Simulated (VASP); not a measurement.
# Ni under biaxial strain in the (111) plane

How do stress and energy of Ni follow biaxial strain in the (111) plane?

Calculated with VASP 6.6.1; r2SCAN, spin-polarised from a ferromagnetic start (one magnetic atom a cell); plane waves and PAW (Ni), in the first sound run; inputs show where later runs differ.

**1. The starting structure**

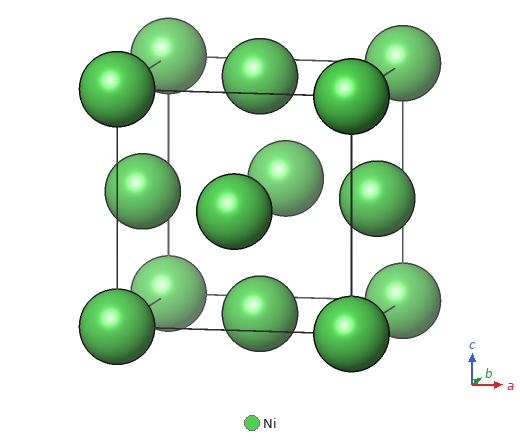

Start, viewed slightly off an axis; nickel green. This picture shows the conventional cell, with its axes. Some periodic images of atoms are drawn too.

**2. Relax the crystal, r2SCAN**

The series starts from the cell that this level prefers, so that zero strain is near zero stress.

This step took 2 runs in a row; the last is shown.

Level: r2SCAN, spin-polarised from a ferromagnetic start (one magnetic atom a cell); plane waves and PAW (Ni).

INCAR

```
SYSTEM = Ni
PREC = Accurate
ENCUT = 450
EDIFF = 1E-07
NELM = 120
ISMEAR = 1
SIGMA = 0.15
LREAL = .FALSE.
ALGO = Normal
METAGGA = R2SCAN
LASPH = .TRUE.
NBANDS = 12
ISPIN = 2
MAGMOM = 1.6
LMAXMIX = 4
LORBIT = 11
LWAVE = .FALSE.
LCHARG = .FALSE.
KPAR = 8
IBRION = 2
NSW = 40
ISIF = 3
EDIFFG = -0.005
POTIM = 0.4
```

POSCAR

```
Ni
1.0
    0.0000000000      1.7395418907      1.7395418907
    1.7395418907      0.0000000000      1.7395418907
    1.7395418907      1.7395418907      0.0000000000
Ni
1
Direct
    0.0000000000      0.0000000000      0.0000000000
```

KPOINTS

```
Automatic mesh
0
Gamma
29 29 29
0 0 0
```

PAW data sets: Ni (PBE family, release 64).

Started as:

```bash
$ mpirun -np 8 vasp_std
```

Output:

```text
[banner, memory and clock lines left out]
running    8 mpi-ranks, on    1 nodes
[...]
|                                                                             |
|           W    W    AA    RRRRR   N    N  II  N    N   GGGG   !!!           |
|           W    W   A  A   R    R  NN   N  II  NN   N  G    G  !!!           |
|           W    W  A    A  R    R  N N  N  II  N N  N  G       !!!           |
|           W WW W  AAAAAA  RRRRR   N  N N  II  N  N N  G  GGG   !            |
|           WW  WW  A    A  R   R   N   NN  II  N   NN  G    G                |
|           W    W  A    A  R    R  N    N  II  N    N   GGGG   !!!           |
|                                                                             |
|     For optimal performance we recommend to set                             |
|       NCORE = 2 up to number-of-cores-per-socket                            |
|     NCORE specifies how many cores store one orbital (NPAR=cpu/NCORE).      |
|     This setting can greatly improve the performance of VASP for DFT.       |
[...]
DAV:   9    -0.119430726514E+02    0.44034E-07   -0.53629E-10 17344   0.213E-04
   2 F= -.11943073E+02 E0= -.11943259E+02  d E =0.193148E-05  mag=     0.7252
 trial-energy change:    0.000002  1 .order   -0.000002   -0.000014    0.000010
 step:   0.3573(harm=  0.5877)  dis= 0.00000  next Energy=   -11.943077 (dE=-0.237E-05)
[...]
N       E                     dE             d eps       ncg     rms          rms(c)
DAV:   1    -0.119431971598E+02   -0.12446E-03   -0.16748E-03 42200   0.586E-01    0.935E-02
DAV:   2    -0.119431091141E+02    0.88046E-04   -0.15713E-03 42696   0.490E-01    0.513E-02
DAV:   3    -0.119430767823E+02    0.32332E-04   -0.22797E-04 41728   0.191E-01    0.177E-02
DAV:   4    -0.119430758078E+02    0.97446E-06   -0.45379E-06 35640   0.146E-02    0.798E-03
DAV:   5    -0.119430760250E+02   -0.21720E-06   -0.10569E-06 44344   0.102E-02    0.256E-03
DAV:   6    -0.119430762300E+02   -0.20493E-06   -0.36176E-08 18844   0.262E-03    0.988E-04
DAV:   7    -0.119430766470E+02   -0.41706E-06   -0.14409E-08 17440   0.156E-03    0.319E-04
DAV:   8    -0.119430765834E+02    0.63566E-07   -0.12880E-09 17144   0.360E-04
   3 F= -.11943077E+02 E0= -.11943265E+02  d E =-.200056E-05  mag=     0.7256
[...]
reached required accuracy - stopping structural energy minimisation
```

The job ended after 3.3 min (8 MPI ranks of AMD EPYC 7R43, shared host; peak memory 1.6 GiB).

The logs omit lines about the potential files and the build; timing stands in the text.

Parts of OUTCAR (step 2):

```text
  Total       -0.0042634     -0.0042634     -0.0042634     -0.0000000      0.0000000     -0.0000000
  in kB       -0.6491248     -0.6491248     -0.6491248     -0.0000000      0.0000000     -0.0000000
  external PRESSURE =      -0.6491248 kB  Pullay stress =       0.0000000 kB

 POSITION                                       TOTAL-FORCE (eV/Angst)
 -----------------------------------------------------------------------------------
      0.00000      0.00000      0.00000         0.000000      0.000000     -0.000000
 -----------------------------------------------------------------------------------
    total drift:                                0.000000     -0.000000      0.000000

  FREE ENERGIE OF THE ION-ELECTRON SYSTEM (eV)
  ---------------------------------------------------
  free  energy   TOTEN  =       -11.9430765834 eV

  energy  without entropy=      -11.9436405609  energy(sigma->0) =      -11.94326458

 reached required accuracy - stopping structural energy minimisation

 magnetization (x)
# of ion       s       p       d       tot
------------------------------------------
    1       -0.010  -0.043   0.798   0.744

[... 3 further parts left out ...]
[key lines of the parts left out:]
E-fermi :   9.8078
```

This run gave:

- energy(sigma→0) of the program: -11.9433 eV
- stress, compression positive: -0.06 along [111], -0.06 across it (mean), GPa
- volume: 10.523 Å³
- ionic steps: 3

**3. Strain along the normal, r2SCAN**

One member in full: the plane is strained by -1 %, and the strain along the normal is moved by secant steps until the normal stress is under 0.012 GPa or five steps are spent; the atoms relax at each step.

This step took 3 runs, each at a new trial strain with the atoms of the one before; the last is shown.

Level: r2SCAN, spin-polarised from a ferromagnetic start (one magnetic atom a cell); plane waves and PAW (Ni).

INCAR, as its differences from that of step 2:

```diff
@@ -18,7 +18,7 @@
 LCHARG = .FALSE.
-KPAR = 8
-IBRION = 2
-NSW = 40
-ISIF = 3
-EDIFFG = -0.005
-POTIM = 0.4
+KPAR = 2
+IBRION = 1
+NSW = 25
+ISIF = 2
+EDIFFG = -0.004
+POTIM = 0.3
```

POSCAR

```
Ni
1.0
    0.0182345880      1.7401173180      1.7401173180
    1.7401173180      0.0182345880      1.7401173180
    1.7401173180      1.7401173180      0.0182345880
Ni
1
Direct
    0.0000000000      0.0000000000      0.0000000000
```

KPOINTS is that of step 2.

Started as:

```bash
$ mpirun -np 2 vasp_std
```

Output:

```text
[banner, memory and clock lines left out]
running    2 mpi-ranks, on    1 nodes
[...]
[... a notice as in an earlier step ...]

 LDA part: xc-table for (None), standard interpolation
 POSCAR, INCAR and KPOINTS ok, starting setup
[...]
entering main loop
       N       E                     dE             d eps       ncg     rms          rms(c)
DAV:   1     0.223532912298E+02    0.22353E+02   -0.42338E+03112548   0.100E+03
DAV:   2    -0.130254495524E+02   -0.35379E+02   -0.33070E+02116140   0.169E+02
DAV:   3    -0.141136712743E+02   -0.10882E+01   -0.10821E+01124412   0.336E+01
DAV:   4    -0.141224369037E+02   -0.87656E-02   -0.87638E-02126636   0.267E+00
[...]
DAV:  13    -0.119396933704E+02    0.28052E-05   -0.67214E-06134716   0.293E-02    0.893E-03
DAV:  14    -0.119396937485E+02   -0.37809E-06   -0.38417E-06147572   0.247E-02    0.176E-03
DAV:  15    -0.119396936649E+02    0.83588E-07   -0.59545E-08 90316   0.267E-03
   1 F= -.11939694E+02 E0= -.11939837E+02  d E =-.119397E+02  mag=     0.7163
 BRION: g(F)=  0.715E-61 g(S)=  0.000E+00
 reached required accuracy - stopping structural energy minimisation
```

Elapsed: 19 min, on 2 MPI ranks; peak memory 0.79 GiB.

Parts of OUTCAR (step 3):

```text
  Total        0.2068134      0.2068134      0.2068134     -0.1035513     -0.1035513     -0.1035513
  in kB       31.9450818     31.9450818     31.9450818    -15.9948763    -15.9948763    -15.9948763
  external PRESSURE =      31.9450818 kB  Pullay stress =       0.0000000 kB

 POSITION                                       TOTAL-FORCE (eV/Angst)
 -----------------------------------------------------------------------------------
      0.00000      0.00000      0.00000        -0.000000     -0.000000     -0.000000
 -----------------------------------------------------------------------------------
    total drift:                                0.000000     -0.000000      0.000000

  FREE ENERGIE OF THE ION-ELECTRON SYSTEM (eV)
  ---------------------------------------------------
  free  energy   TOTEN  =       -11.9396936649 eV

  energy  without entropy=      -11.9401222640  energy(sigma->0) =      -11.93983653

 magnetization (x)
# of ion       s       p       d       tot
------------------------------------------
    1       -0.010  -0.043   0.787   0.733

[... 1 part as in an earlier step ...]

[... 3 further parts left out ...]
[key lines of the parts left out:]
E-fermi :  10.0147
```

This run gave:

* energy(sigma→0) of the program: -11.9398 eV
* stress, compression positive: 0.00 along [111], 4.79 across it (mean), GPa
* ionic steps: 1

**4. The whole series**

The other members went through these steps as far as the tables show, with the same cutoff and, step by step, the same mesh; 23 runs are not shown, of which 4 ended short or failed. The session took 16 core hours (wall time by ranks) on a shared machine.

| in-plane strain (%) | strain along the normal (%) | in-plane stress, tension positive (GPa) | energy above the unstrained row (meV/atom) |
| --- | --- | --- | --- |
| -2.000 | 1.181 | -10.211 | 13.496 |
| -1.500 | 0.877 | -7.424 | 7.572 |
| -1.000 | 0.573 | -4.794 | 3.403 |
| -0.500 | 0.273 | -2.302 | 0.914 |
| 0 | -0.019 | 0.058 | 0.000 |

Slopes at zero strain, from cubics through all rows: strain ratio -0.572, stress over strain 460 GPa.

**5. Outcome**

| Quantity | Value |
| --- | --- |
| ratio of normal to in-plane strain | -0.572 |
| biaxial modulus | 460 GPa |

In words: As a check, the curvature of the energy gives 438 GPa for the same modulus (energy per volume = M × strain²), 5 % from the slope of the stress. The energy also has a linear term worth 0.26 GPa that the stress column lacks, a mark of the finite basis or of the smearing. These are static values: temperature and zero-point motion are left out. In a metal the slopes also depend on mesh and smearing, which were held through the series.

[Lines on the potential files, build, host, timing and source positions are cut from VASP's logs without a mark.]

[Logs are printed without paths, hosts, clocks, repeated set-up lines and the standing remarks that a program may print on its own settings, such as how far it seeks lower states.]

[Hosts, paths, dates, database ids (printed as entryN), source tags and the programs' standing remarks are cut or masked in the printed files.]

[In band tables of VASP the shares of atoms and orbitals are scaled to a sum of 1 inside the atoms' spheres.]
